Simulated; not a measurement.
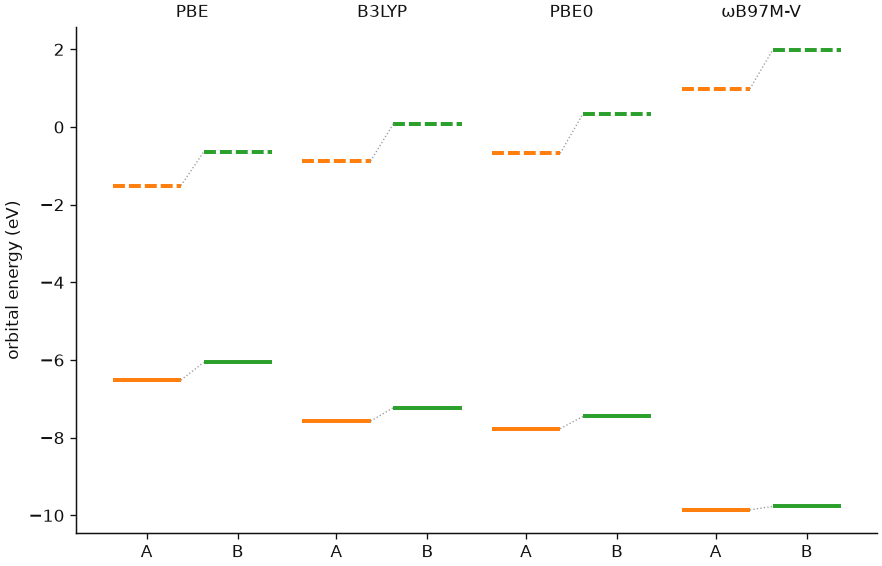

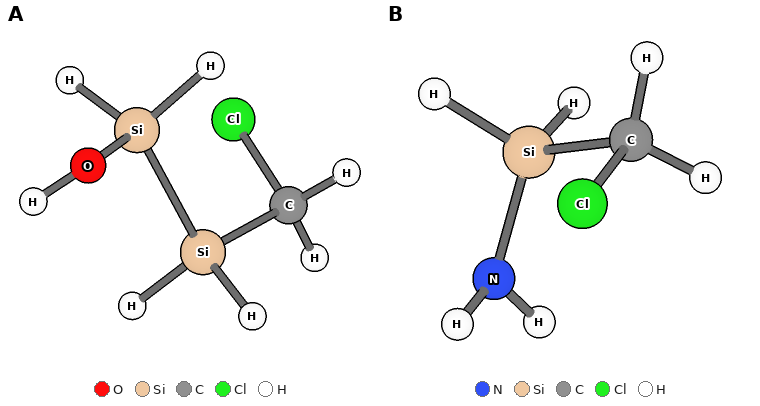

One change: A, CH₇ClOSi₂ (SMILES O[SiH2][SiH2]CCl), becomes B, CH₆ClNSi (SMILES N[SiH2]CCl). SiH₃O (bound through Si) on Si is replaced by NH₂. HOMO (solid) and LUMO (dashed) computed in def2-TZVPP at PBE0-D4/def2-TZVP geometries, both minima by their frequencies, gas phase. Empty levels above zero depend strongly on the basis.

### What does the change do to HOMO and LUMO?

PBE: the HOMO rises by 0.45 eV, the LUMO rises by 0.87 eV, and the separation goes from 5.00 to 5.42 eV. B3LYP: the HOMO rises by 0.34 eV, the LUMO rises by 0.96 eV, and the separation goes from 6.70 to 7.31 eV. PBE0: the HOMO rises by 0.32 eV, the LUMO rises by 1.02 eV, and the separation goes from 7.09 to 7.79 eV. ωB97M-V: the HOMO rises by 0.09 eV, the LUMO rises by 1.00 eV, and the separation goes from 10.84 to 11.75 eV.

### Do the functionals agree on the effect?

They agree on the direction for both levels; the HOMO shift lies between 0.09 and 0.45 eV and the LUMO shift between 0.87 and 1.02 eV, while the separations themselves differ by up to 6.3 eV between functionals.

Note: one conformer of each flexible molecule.
